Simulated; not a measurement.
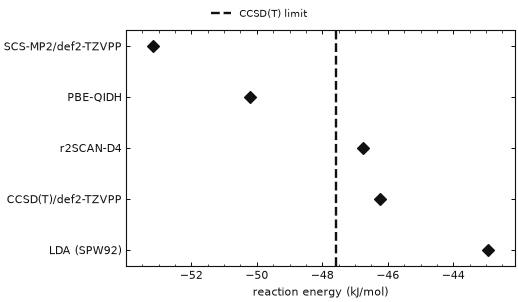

Electronic reaction energy of GaSiH₄Cl ([SiH3][GaH][Cl]) + CH₅NSe (NC[SeH]) → CH₇NSeSi (NC[Se][SiH3]) + GaH₂Cl ([Cl][GaH2]) (SMILES in brackets) at several levels (functionals in def2-TZVPP unless a basis is named), isolated molecules at PBE0-D4 triple-zeta geometries, minima by their frequencies, no zero-point or thermal terms. The line is frozen-core CCSD(T) at the basis limit (MP2 extrapolated from triple and quadruple zeta, plus CCSD(T) less MP2 in a smaller set). PBE-QIDH holds a correlation term that converges slowly with the basis, so part of the distance to the limit is basis error. No dispersion term is added to PBE-QIDH. The distance of SCS-MP2/def2-TZVPP and CCSD(T)/def2-TZVPP to the limit includes basis error.

What do zero-point energy and temperature add?

Answer. Zero-point change 2.3 kJ/mol; at 298.15 K and 1 bar the CCSD(T) limit plus thermal terms gives an enthalpy of reaction of −47.5 and a free energy of −36.4 kJ/mol (harmonic PBE0-D4 modes, ideal gas).

Give the values.

Answer.
```csv
level,kJ/mol,less CCSD(T) limit
SCS-MP2/def2-TZVPP,−53.2,−5.6
PBE-QIDH,−50.2,−2.6
r2SCAN-D4,−46.7,0.8
CCSD(T)/def2-TZVPP,−46.2,1.4
LDA (SPW92),−42.9,4.6
CCSD(T) limit,−47.6,0.0
```

Note: no scalar relativity up to krypton; outer-core shells are correlated without core-valence functions, which makes the correlated values less sure; one conformer of each flexible molecule.
